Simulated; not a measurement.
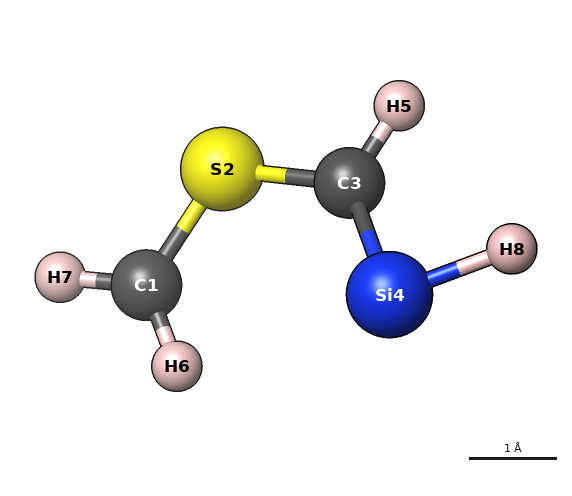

The geometry was computed by an optimisation with PBE0-D4/def2-TZVP. No frequency run is at hand to confirm it as a minimum.

Give these bond angles: S2–C1–H6, S2–C1–H7, H6–C1–H7, C1–S2–C3, S2–C3–Si4, S2–C3–H5, Si4–C3–H5, C3–Si4–H8.

```json
{"angle": "S2–C1–H6", "degrees": "123.1"}
{"angle": "S2–C1–H7", "degrees": "115.9"}
{"angle": "H6–C1–H7", "degrees": "120.9"}
{"angle": "C1–S2–C3", "degrees": "114.1"}
{"angle": "S2–C3–Si4", "degrees": "126.2"}
{"angle": "S2–C3–H5", "degrees": "107.8"}
{"angle": "Si4–C3–H5", "degrees": "125.2"}
{"angle": "C3–Si4–H8", "degrees": "93.5"}
```

The PBE0-D4/def2-TZVP run behind this (8 atoms in its input) took 71 s of wall time on 2 threads of Arm Neoverse V1. The host was shared, and the program was a development build.
